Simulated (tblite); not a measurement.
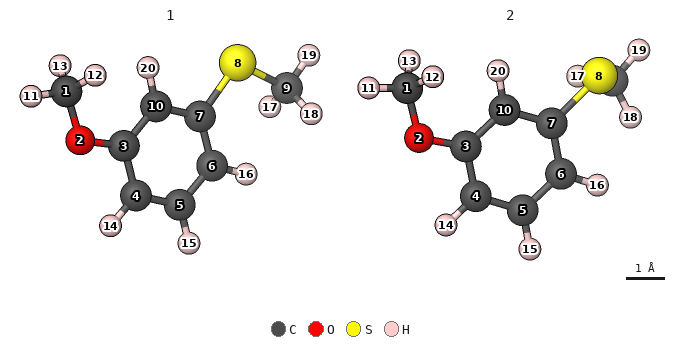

Two geometries of C$_{8}$H$_{10}$OS, drawn at one scale. One is the start of a relaxation, the other its converged end. Style: ball-and-stick. Shown at a tilt.

All numbers below come from tblite 0.8.0, GFN2-xTB geometry optimisation, gas phase. 

**Which geometry has the lower energy?**

Structure 1 is the relaxed one. Over 117 geometry steps the energy falls by 0.140 eV. The largest move after the best rigid fit is that of H17, 1.18 Å. By element the largest moves are H 1.18 Å, S 0.89 Å, C 0.51 Å, O 0.25 Å. Among the contacts that change: C3–C10 1.408 → 1.386 Å, C4–H14 1.098 → 1.078 Å, C6–C7 1.403 → 1.384 Å, C4–C5 1.395 → 1.377 Å. Among the angles between lasting bonds that change: C7–S8–C9 99.9° → 104.0°, S8–C7–C10 118.8° → 115.5°, S8–C9–H19 109.0° → 105.7°. Among other motions, torsion angles change about C7–S8 by about 50°.

Timing: the GFN2-xTB geometry optimisation behind this (20 atoms in its input) needed 0.96 s of wall time on one thread of Arm Neoverse V1, with a peak memory of 0.18 GiB. The host was shared, so the time is rough.
